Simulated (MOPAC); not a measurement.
# One shape, several levels: C3H9AlFN (SMILES [CH3][AlH][N](C)CF)

Aim: a comparison of 4 runs (MNDO, PM6, PM6-D3, PM7) of C3H9AlFN. 

Program for the calculation: MOPAC 23.2.5.

5 further runs of the same task are left out: 3 that didn't finish, 2 set aside as unsound or not needed.

### 1 The system as given

C3H9AlFN: 15 atoms, total charge 0, spin state singlet. As SMILES, `[CH3][AlH][N](C)CF`. The shape comes from a force field and isn't a relaxed structure. This is one conformer, not always the lowest.

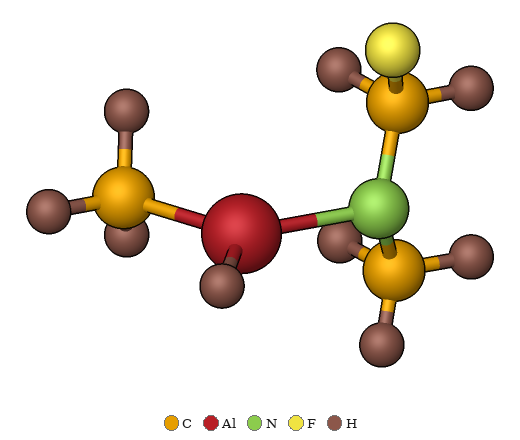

The structure, seen from a chosen angle (carbon amber, aluminium red, nitrogen green, fluorine yellow, hydrogen brown).

### 2 Energy and forces at MNDO (run 1)

c3h9alfn.mop

```
MNDO 1SCF BONDS DISP GRADIENTS AUX(PRECISION=6) THREADS=1
C3H9AlFN

C -0.186100 1 0.312900 1 2.262600 1
Al 1.026400 1 0.607600 1 0.734100 1
N 0.505200 1 0.009300 1 -1.053500 1
C 0.385300 1 -1.431400 1 -1.027100 1
C -0.668500 1 0.693500 1 -1.523900 1
F -0.411100 1 2.066900 1 -1.667100 1
H -1.153900 1 0.896900 1 2.037700 1
H -0.405400 1 -0.707000 1 2.371700 1
H 0.220400 1 0.778000 1 3.222800 1
H 2.447600 1 1.308600 1 1.002900 1
H 0.071800 1 -1.804100 1 -2.027600 1
H -0.511700 1 -1.705500 1 -0.330900 1
H 1.182200 1 -1.943300 1 -0.706600 1
H -1.008800 1 0.313500 1 -2.478200 1
H -1.515200 1 0.553500 1 -0.787800 1
```

Launch:

```bash
mopac c3h9alfn.mop
```

c3h9alfn.out:

```text
MOPAC v23.2.5
MNDO CALCULATION RESULTS
[...]
           Empirical Formula: C3 H9 N Al F  =    15 atoms
      MOLECULAR POINT GROUP   :   C1
[...]
     SCF FIELD WAS ACHIEVED
[...]
                              SUM =        -30.41107 KCAL/MOL = FINAL HEAT OF FORMATION
          TOTAL ENERGY            =      -1245.44309 EV
          ELECTRONIC ENERGY       =      -4231.97288 EV
          CORE-CORE REPULSION     =       2986.52978 EV
          COSMO AREA              =        150.01 SQUARE ANGSTROMS
          COSMO VOLUME            =        147.96 CUBIC ANGSTROMS
          GRADIENT NORM           =        267.62532          =       69.10056 PER ATOM
          IONIZATION POTENTIAL    =          9.594882 EV
          HOMO LUMO ENERGIES (EV) =         -9.595 -0.245
          NO. OF FILLED LEVELS    =         18
          MOLECULAR WEIGHT        =        105.0907         POINT GROUP:  C1
[...]
                             CARTESIAN COORDINATES
   1    C       -0.186100000     0.312900000     2.262600000
   2   Al        1.026400000     0.607600000     0.734100000
   3    N        0.505200000     0.009300000    -1.053500000
   4    C        0.385300000    -1.431400000    -1.027100000
   5    C       -0.668500000     0.693500000    -1.523900000
   6    F       -0.411100000     2.066900000    -1.667100000
   7    H       -1.153900000     0.896900000     2.037700000
   8    H       -0.405400000    -0.707000000     2.371700000
   9    H        0.220400000     0.778000000     3.222800000
  10    H        2.447600000     1.308600000     1.002900000
  11    H        0.071800000    -1.804100000    -2.027600000
  12    H       -0.511700000    -1.705500000    -0.330900000
  13    H        1.182200000    -1.943300000    -0.706600000
[...]
              NET ATOMIC CHARGES AND DIPOLE CONTRIBUTIONS
  ATOM NO.   TYPE          CHARGE      No. of ELECS.   s-Pop       p-Pop
    1          C          -0.178190        4.1782     1.26732     2.91087
    2         Al           0.797915        2.2021     1.00905     1.19304
    3          N          -0.563026        5.5630     1.63601     3.92702
    4          C           0.179992        3.8200     1.20198     2.61803
    5          C           0.360498        3.6395     1.19871     2.44079
    6          F          -0.267831        7.2678     1.90407     5.36376
    7          H          -0.016058        1.0161     1.01606
    8          H          -0.000007        1.0000     1.00001
    9          H          -0.002522        1.0025     1.00252
   10          H          -0.218115        1.2181     1.21811
   11          H          -0.009330        1.0093     1.00933
   12          H          -0.072752        1.0728     1.07275
[...]
 DIPOLE           X         Y         Z       TOTAL
 POINT-CHG.     0.350    -1.576     1.206     2.015
 HYBRID        -1.079    -0.572     0.075     1.223
 SUM           -0.728    -2.148     1.281     2.605
[...]
 * JOB ENDED NORMALLY *
[...]
```

Run time: 0.04 s. Hardware: 1 thread of Arm Neoverse N1, shared host.

### 3 Energy and gradient at PM6 (run 2)

calc.mop

```
PM6 1SCF BONDS GRADIENTS DISP AUX(PRECISION=6) THREADS=1
C3H9AlFN, PM6

C     -0.186100 1     0.312900 1     2.262600 1
Al     1.026400 1     0.607600 1     0.734100 1
N      0.505200 1     0.009300 1    -1.053500 1
C      0.385300 1    -1.431400 1    -1.027100 1
C     -0.668500 1     0.693500 1    -1.523900 1
F     -0.411100 1     2.066900 1    -1.667100 1
H     -1.153900 1     0.896900 1     2.037700 1
H     -0.405400 1    -0.707000 1     2.371700 1
H      0.220400 1     0.778000 1     3.222800 1
H      2.447600 1     1.308600 1     1.002900 1
H      0.071800 1    -1.804100 1    -2.027600 1
H     -0.511700 1    -1.705500 1    -0.330900 1
H      1.182200 1    -1.943300 1    -0.706600 1
H     -1.008800 1     0.313500 1    -2.478200 1
H     -1.515200 1     0.553500 1    -0.787800 1
```

Launch:

```bash
mopac calc.mop
```

calc.out:

```text
MOPAC v23.2.5
PM6 CALCULATION RESULTS
[...]
           Empirical Formula: C3 H9 N Al F  =    15 atoms
      MOLECULAR POINT GROUP   :   C1
[...]
     SCF FIELD WAS ACHIEVED
[...]
                              SUM =        -14.83293 KCAL/MOL = FINAL HEAT OF FORMATION
          TOTAL ENERGY            =      -1190.37338 EV
          ELECTRONIC ENERGY       =      -4172.22576 EV
          CORE-CORE REPULSION     =       2981.85238 EV
          COSMO AREA              =        150.01 SQUARE ANGSTROMS
          COSMO VOLUME            =        147.96 CUBIC ANGSTROMS
          GRADIENT NORM           =        197.88844          =       51.09457 PER ATOM
          IONIZATION POTENTIAL    =          8.391387 EV
          HOMO LUMO ENERGIES (EV) =         -8.391  1.347
          NO. OF FILLED LEVELS    =         18
          MOLECULAR WEIGHT        =        105.0907         POINT GROUP:  C1
[...]
                             CARTESIAN COORDINATES
   1    C       -0.186100000     0.312900000     2.262600000
   2   Al        1.026400000     0.607600000     0.734100000
   3    N        0.505200000     0.009300000    -1.053500000
   4    C        0.385300000    -1.431400000    -1.027100000
   5    C       -0.668500000     0.693500000    -1.523900000
   6    F       -0.411100000     2.066900000    -1.667100000
   7    H       -1.153900000     0.896900000     2.037700000
   8    H       -0.405400000    -0.707000000     2.371700000
   9    H        0.220400000     0.778000000     3.222800000
  10    H        2.447600000     1.308600000     1.002900000
  11    H        0.071800000    -1.804100000    -2.027600000
  12    H       -0.511700000    -1.705500000    -0.330900000
  13    H        1.182200000    -1.943300000    -0.706600000
[...]
              NET ATOMIC CHARGES AND DIPOLE CONTRIBUTIONS
  ATOM NO.   TYPE          CHARGE      No. of ELECS.   s-Pop       p-Pop       d-Pop
    1          C          -0.743704        4.7437     1.12077     3.62294
    2         Al           0.690454        2.3095     0.99301     1.26528     0.05126
    3          N          -0.557671        5.5577     1.64378     3.91389
    4          C          -0.263474        4.2635     1.06377     3.19970
    5          C           0.091806        3.9082     1.10647     2.80172
    6          F          -0.209263        7.2093     1.97587     5.23339
    7          H           0.164729        0.8353     0.83527
    8          H           0.159943        0.8401     0.84006
    9          H           0.169918        0.8301     0.83008
   10          H          -0.085084        1.0851     1.08508
   11          H           0.138686        0.8613     0.86131
   12          H           0.105701        0.8943     0.89430
[...]
 DIPOLE           X         Y         Z       TOTAL
 POINT-CHG.    -0.327    -1.754     1.444     2.295
 HYBRID        -1.133    -0.269     0.356     1.218
 SUM           -1.460    -2.022     1.799     3.076
[...]
 * JOB ENDED NORMALLY *
[...]
```

It took 0.04 s on 1 thread of Arm Neoverse N1, shared host.

Run 3 isn't shown in full; the table further down has it.

### 4 Energy and forces at PM7 (run 4)

job.mop

```
PM7 1SCF DISP GRADIENTS BONDS AUX(PRECISION=9) THREADS=1
C3H9AlFN, PM7

C -0.186100 1 0.312900 1 2.262600 1
Al 1.026400 1 0.607600 1 0.734100 1
N 0.505200 1 0.009300 1 -1.053500 1
C 0.385300 1 -1.431400 1 -1.027100 1
C -0.668500 1 0.693500 1 -1.523900 1
F -0.411100 1 2.066900 1 -1.667100 1
H -1.153900 1 0.896900 1 2.037700 1
H -0.405400 1 -0.707000 1 2.371700 1
H 0.220400 1 0.778000 1 3.222800 1
H 2.447600 1 1.308600 1 1.002900 1
H 0.071800 1 -1.804100 1 -2.027600 1
H -0.511700 1 -1.705500 1 -0.330900 1
H 1.182200 1 -1.943300 1 -0.706600 1
H -1.008800 1 0.313500 1 -2.478200 1
H -1.515200 1 0.553500 1 -0.787800 1
```

Launch:

```bash
mopac job.mop
```

job.out:

```text
MOPAC v23.2.5
PM7 CALCULATION RESULTS
[...]
           Empirical Formula: C3 H9 N Al F  =    15 atoms
      MOLECULAR POINT GROUP   :   C1
[...]
     SCF FIELD WAS ACHIEVED
[...]
                              SUM =          0.84238 KCAL/MOL = FINAL HEAT OF FORMATION
          TOTAL ENERGY            =      -1204.85245 EV
          ELECTRONIC ENERGY       =      -4216.74286 EV
          CORE-CORE REPULSION     =       3011.89041 EV
          COSMO AREA              =        150.01 SQUARE ANGSTROMS
          COSMO VOLUME            =        147.96 CUBIC ANGSTROMS
          GRADIENT NORM           =        238.81113          =       61.66077 PER ATOM
          IONIZATION POTENTIAL    =          8.889197 EV
          HOMO LUMO ENERGIES (EV) =         -8.889 -0.140
          NO. OF FILLED LEVELS    =         18
          MOLECULAR WEIGHT        =        105.0907         POINT GROUP:  C1
[...]
                             CARTESIAN COORDINATES
   1    C       -0.186100000     0.312900000     2.262600000
   2   Al        1.026400000     0.607600000     0.734100000
   3    N        0.505200000     0.009300000    -1.053500000
   4    C        0.385300000    -1.431400000    -1.027100000
   5    C       -0.668500000     0.693500000    -1.523900000
   6    F       -0.411100000     2.066900000    -1.667100000
   7    H       -1.153900000     0.896900000     2.037700000
   8    H       -0.405400000    -0.707000000     2.371700000
   9    H        0.220400000     0.778000000     3.222800000
  10    H        2.447600000     1.308600000     1.002900000
  11    H        0.071800000    -1.804100000    -2.027600000
  12    H       -0.511700000    -1.705500000    -0.330900000
  13    H        1.182200000    -1.943300000    -0.706600000
[...]
              NET ATOMIC CHARGES AND DIPOLE CONTRIBUTIONS
  ATOM NO.   TYPE          CHARGE      No. of ELECS.   s-Pop       p-Pop       d-Pop
    1          C          -0.806543        4.8065     1.04908     3.75747
    2         Al           0.687554        2.3124     0.30909     1.22648     0.77687
    3          N          -0.642868        5.6429     1.60862     4.03425
    4          C          -0.204809        4.2048     1.02743     3.17738
    5          C           0.155680        3.8443     1.08636     2.75796
    6          F          -0.227414        7.2274     1.97455     5.25286
    7          H           0.198183        0.8018     0.80182
    8          H           0.184102        0.8159     0.81590
    9          H           0.206179        0.7938     0.79382
   10          H          -0.176026        1.1760     1.17603
   11          H           0.147975        0.8520     0.85203
   12          H           0.115300        0.8847     0.88470
[...]
 DIPOLE           X         Y         Z       TOTAL
 POINT-CHG.    -1.986    -2.715     1.010     3.512
 HYBRID        -1.219    -0.274     0.124     1.256
 SUM           -3.206    -2.988     1.134     4.527
[...]
 * JOB ENDED NORMALLY *
[...]
```

It took 0.06 s on 1 thread of Arm Neoverse N1, shared host.

### 5 All runs side by side

```
run                    level    keywords  dielectric constant  heat of formation (kcal/mol)  dipole moment (D)  HOMO energy (eV)  LUMO energy (eV)  wall time
  1                     MNDO  BONDS DISP                    –                        -30.41               2.60             -9.60             -0.24     0.04 s
  2                      PM6  BONDS DISP                    –                        -14.83               3.08             -8.39              1.35     0.04 s
  3  PM6-D3 (COSMO methanol)     DISP PL                 32.6                        -25.75               3.80             -8.67              1.48     0.06 s
  4                      PM7  BONDS DISP                    –                          0.84               4.53             -8.89             -0.14     0.06 s
```

### 6 Results

| quantity | value |
| --- | --- |
| run 4: total energy | -44.27751 Eh |
| run 4: dipole moment | 4.53 D |
| run 4: HOMO energy | -8.89 eV |
| run 4: LUMO energy | -0.14 eV |
| run 4: HOMO–LUMO gap | 8.75 eV |
| run 4: dispersion energy | -4.28 kJ/mol |
| run 4: heat of formation at this unrelaxed shape | 0.8 kcal/mol |
| run 4: largest force on an atom | 5.312 eV/Å |

The dipole moment (its size) runs from 2.60 D (MNDO) to 4.53 D (PM7). The HOMO–LUMO gap runs from 8.75 eV (PM7) to 10.15 eV (PM6-D3). The two ends differ in method and solvent. Force-field and semi-empirical energies have zeros of their own, so their totals don't compare. All runs together took 0.2 s, the longest 0.06 s.
